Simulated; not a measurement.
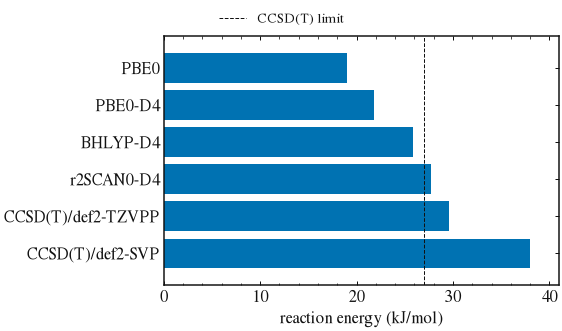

Electronic reaction energy of C₂BrF₅ (FC(F)(F)C(F)(F)Br) + HCl (Cl) → CBrClF₂ (FC(F)(Cl)Br) + CHF₃ (FC(F)F) (SMILES in brackets) at several levels (functionals in def2-TZVPP unless a basis is named), isolated molecules at PBE0-D4 triple-zeta geometries, minima by their frequencies, no zero-point or thermal terms. The line is frozen-core CCSD(T) at the basis limit (MP2 extrapolated from triple and quadruple zeta, plus CCSD(T) less MP2 in a smaller set). No dispersion term is added to PBE0. The distance of CCSD(T)/def2-TZVPP and CCSD(T)/def2-SVP to the limit includes basis error.

What range do the values span, the line included?

Answer. From 19.0 kJ/mol (PBE0) to 37.9 kJ/mol (CCSD(T)/def2-SVP).

Give the values.

Answer.
```csv
level,kJ/mol,less CCSD(T) limit
PBE0,19.0,−8.0
PBE0-D4,21.8,−5.2
BHLYP-D4,25.9,−1.2
r2SCAN0-D4,27.7,0.7
CCSD(T)/def2-TZVPP,29.6,2.6
CCSD(T)/def2-SVP,37.9,10.9
CCSD(T) limit,27.0,0.0
```

Caveats: no scalar relativity up to krypton; outer-core shells are correlated without core-valence functions, which makes the correlated values less sure.
